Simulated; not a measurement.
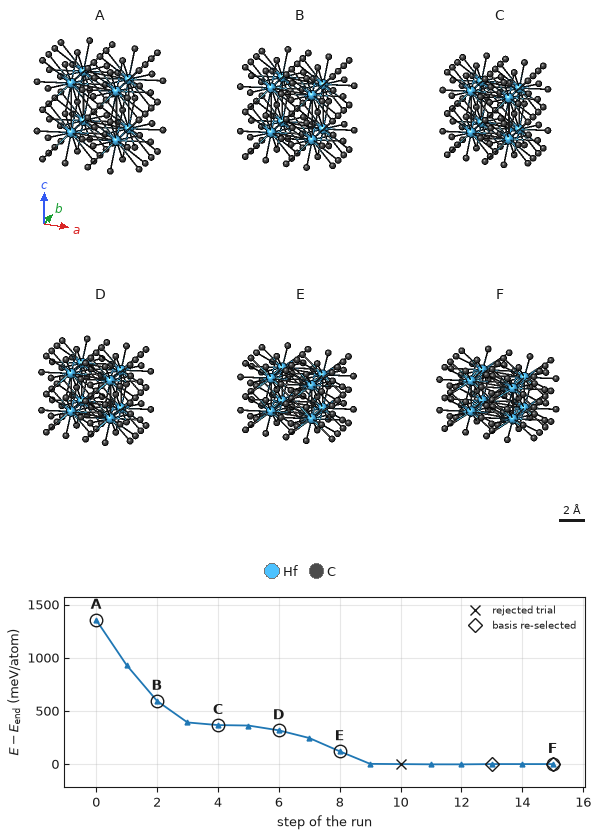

Frames of a relaxation of crystalline HfC5 (a generated structure, set up in P6/mmm) (coarse preliminary run), marked on the history of the run. Style: ball-and-stick. Shown: the cell of the calculation, slightly off an axis.

The calculation used DFT PBE, scalar-relativistic, plane waves, PAW.

Input
```yaml
crystal:
  lattice:
    - [4.98418352, 0.0, 0.0]
    - [-2.49209176, 4.31642954, 0.0]
    - [0.0, 0.0, 4.14935305]
  atoms:
    - { symbol: Hf, position: [0.0, 0.0, 0.0] }
    - { symbol: C, position: [0.0, 0.5, 0.5] }
    - { symbol: C, position: [0.33333333, 0.66666667, 0.0] }
    - { symbol: C, position: [0.66666667, 0.33333333, 0.0] }
    - { symbol: C, position: [0.5, 0.0, 0.5] }
    - { symbol: C, position: [0.5, 0.5, 0.5] }
basis:
  ecutwfc: 420
kpoints:
  mp_grid: { grid: [6, 6, 4] }
hamiltonian:
  xc: pbe
scf:
  occupations: { method: gaussian, width: 0.1 }
  lower_state_search: "off"
output:
  forces: true
  stress: true
  eigenvalues: true
relax:
  adjacent_minimum: "off"
  f_tol: 0.04
  max_steps: 70
  cell: { stress_tol: 0.4 }
```

Launched with:
```bash
dft run input.yaml --threads 1 --pin off --max-ram 2560MiB --backend cpu --events-out ev --progress --plain --runs-dir out
```

What happens along the run?

Over 12 accepted moves (15 points after the start) the energy falls by 1357 meV per atom. All forces vanish by symmetry, so only the cell relaxes. The pressure goes from −33.34 to 0.01 GPa. The line search rejected the trial step at point 10 of the run, counted from 0. At 2 points the geometry stayed and the basis and grid were re-selected for the new cell (energy shift of 2.6 meV per atom at most each time). The atoms keep their places relative to the cell (all moves are under 0.005 Å). Cell: a = b 4.984 → 4.606 Å (−7.6 %), c 4.149 → 2.575 Å (−37.9 %). Volume −47.0 %. Some distances before and after: Hf1–Hf1 4.149 → 2.575 Å, C2–C3 2.525 → 1.851 Å, Hf1–C2 3.243 → 2.638 Å, Hf1–C3 2.878 → 2.659 Å. The space group stays P6/mmm (No. 191). The run took 27 s on 1 thread of AMD EPYC 9R14 (Zen 4) (shared host), peak memory 0.44 GiB. Energy changes below include the shifts from bases selected anew. From step 0 to 2: volume −26.0 %, energy −762 meV per atom. From step 2 to 4: volume −21.2 %, energy −227 meV per atom. From step 4 to 6: volume −0.5 %, energy −49.4 meV per atom. From step 6 to 8: volume −6.7 %, energy −197 meV per atom. From step 8 to 15: volume −2.0 %, energy −120 meV per atom.

```json
{"step": "0", "E − E(0), meV/atom": "0.00", "pressure, GPa": "-33.34", "volume, Å³/atom": "14.878", "note": ""}
{"step": "1", "E − E(0), meV/atom": "-425.48", "pressure, GPa": "-31.79", "volume, Å³/atom": "12.821", "note": ""}
{"step": "2", "E − E(0), meV/atom": "-762.27", "pressure, GPa": "-25.92", "volume, Å³/atom": "11.003", "note": ""}
{"step": "3", "E − E(0), meV/atom": "-965.00", "pressure, GPa": "-10.61", "volume, Å³/atom": "9.356", "note": ""}
{"step": "4", "E − E(0), meV/atom": "-989.73", "pressure, GPa": "0.72", "volume, Å³/atom": "8.673", "note": ""}
{"step": "5", "E − E(0), meV/atom": "-994.06", "pressure, GPa": "0.45", "volume, Å³/atom": "8.664", "note": ""}
{"step": "6", "E − E(0), meV/atom": "-1039.16", "pressure, GPa": "-4.19", "volume, Å³/atom": "8.631", "note": ""}
{"step": "7", "E − E(0), meV/atom": "-1111.40", "pressure, GPa": "-0.01", "volume, Å³/atom": "8.302", "note": ""}
{"step": "8", "E − E(0), meV/atom": "-1236.48", "pressure, GPa": "1.94", "volume, Å³/atom": "8.050", "note": ""}
{"step": "9", "E − E(0), meV/atom": "-1354.57", "pressure, GPa": "3.20", "volume, Å³/atom": "7.789", "note": ""}
{"step": "10", "E − E(0), meV/atom": "-1354.07", "pressure, GPa": "2.49", "volume, Å³/atom": "7.830", "note": "rejected"}
{"step": "11", "E − E(0), meV/atom": "-1359.05", "pressure, GPa": "1.28", "volume, Å³/atom": "7.853", "note": ""}
{"step": "12", "E − E(0), meV/atom": "-1359.22", "pressure, GPa": "0.00", "volume, Å³/atom": "7.897", "note": ""}
{"step": "13", "E − E(0), meV/atom": "-1356.61", "pressure, GPa": "-0.32", "volume, Å³/atom": "7.897", "note": "same geometry, new basis"}
{"step": "14", "E − E(0), meV/atom": "-1356.66", "pressure, GPa": "0.01", "volume, Å³/atom": "7.885", "note": ""}
{"step": "15", "E − E(0), meV/atom": "-1356.64", "pressure, GPa": "0.01", "volume, Å³/atom": "7.885", "note": "same geometry, new basis"}
```

Limits of the set-up: the k-point mesh may be coarse for a cell with partly filled bands.
